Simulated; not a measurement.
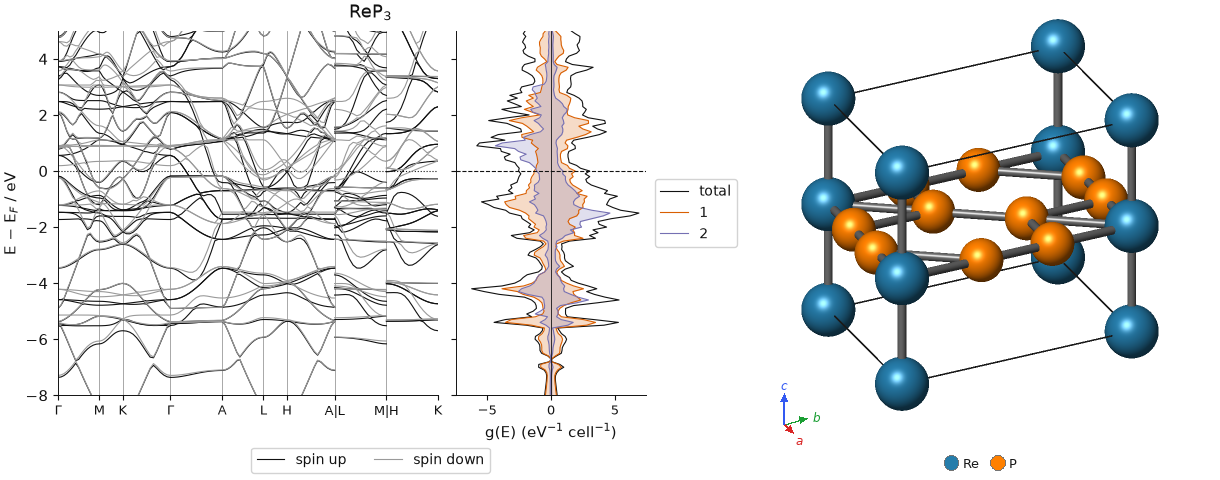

Band structure and density of states, beside the structure. Energies are counted from the Fermi level. The partial curves are projected on Löwdin-orthogonalised atomic shells. Spin-down states are drawn negative.

Calculation on ReP₃, space group P6/mmm (No. 191), 8 atoms in the cell; a = 7.17 Å, b = 7.17 Å, c = 4.93 Å, α = 90.00°, β = 90.00°, γ = 120.00°.

Level of theory: DFT PBE, scalar-relativistic, plane waves, PAW, spin-polarised, 6×6×8 k mesh, Gaussian smearing of 0.1 eV.

> The numbered curves are projections. Which is which? The candidates: P, Re.

1 is P; 2 is Re.

> Does this material conduct, going by its bands?

A metal: 5 spin-up and 6 spin-down bands cross the Fermi level along this path.

The structure is an invented one, so it need not be a known or stable phase. Spin-orbit coupling is left out, which matters for Re.

The run behind this (8 atoms in its input, 3 SCF iterations) took 3.9 min on one thread of Arm Neoverse V1, with a peak memory of 1.3 GiB. The host was shared, and the program was a development build.
